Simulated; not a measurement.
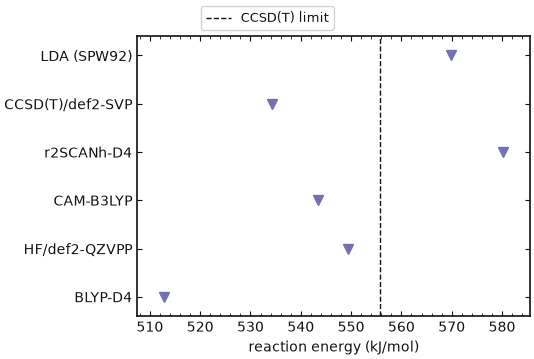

Electronic reaction energy of SiH₂BrCl (Cl[SiH2]Br) → BrCl (ClBr) + SiH₂ ([SiH2]) [singlet] (SMILES in brackets) at several levels (functionals in def2-TZVPP unless a basis is named), isolated molecules at PBE0-D4 triple-zeta geometries, minima by their frequencies, no zero-point or thermal terms. The line is frozen-core CCSD(T) at the basis limit (MP2 extrapolated from triple and quadruple zeta, plus CCSD(T) less MP2 in a smaller set). No dispersion term is added to CAM-B3LYP. The distance of CCSD(T)/def2-SVP to the limit includes basis error. The limit lies 9.7 kJ/mol from CCSD(T)/def2-TZVPP, so the line itself is uncertain by a part of that.

> Which level comes closest to the line (CCSD(T) limit), and which misses most?

Closest HF/def2-QZVPP (549.3 kJ/mol), against 555.7 kJ/mol; farthest BLYP-D4 (512.8 kJ/mol).

> Give the values.

```
           level  kJ/mol  less CCSD(T) limit
     LDA (SPW92)   569.9                14.2
CCSD(T)/def2-SVP   534.3               −21.4
      r2SCANh-D4   580.2                24.5
       CAM-B3LYP   543.4               −12.3
   HF/def2-QZVPP   549.3                −6.4
         BLYP-D4   512.8               −42.9
   CCSD(T) limit   555.7                 0.0
```

Known limits of this run: no scalar relativity up to krypton; outer-core shells are correlated without core-valence functions, which makes the correlated values less sure.
